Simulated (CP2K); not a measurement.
# Vinylene carbonate: bond lengths and angles

Vinylene carbonate (C₃H₂O₃), its geometry optimised with PBE in CP2K. Hydrogen atoms carry no label.

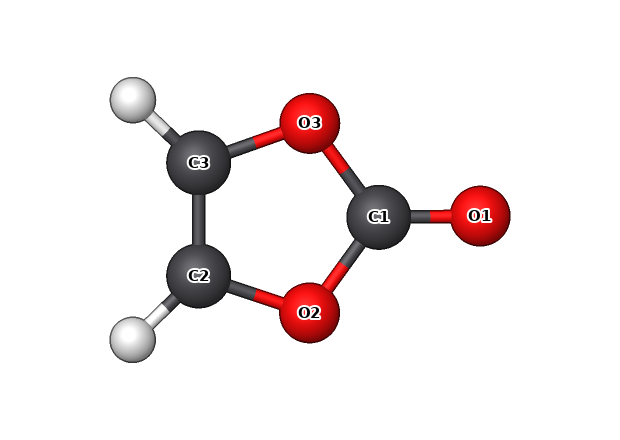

All atoms other than hydrogen lie in one plane, to within 0.01 Å. Among the bonds without hydrogen the shortest is an O–C bond with 1.202 Å, the longest a C–O bond with 1.393 Å.

| bond | length (Å) |
| --- | --- |
| O1–C1 | 1.202 |
| C1–O2 | 1.389 |
| C1–O3 | 1.386 |
| O2–C2 | 1.392 |
| C2–C3 | 1.336 |
| C3–O3 | 1.393 |

| angle | degrees |
| --- | --- |
| O1–C1–O2 | 126.3 |
| O1–C1–O3 | 126.1 |
| O2–C1–O3 | 107.5 |
| C1–O2–C2 | 107.3 |
| O2–C2–C3 | 109.0 |
| C2–C3–O3 | 108.9 |
| C1–O3–C3 | 107.4 |

Cost of the run (CP2K, relaxation, PBE, C3H2O3, 8 atoms, basis TZV2P-MOLOPT): 3.8 min of wall time on 2 threads of Arm Neoverse V2, shared host.
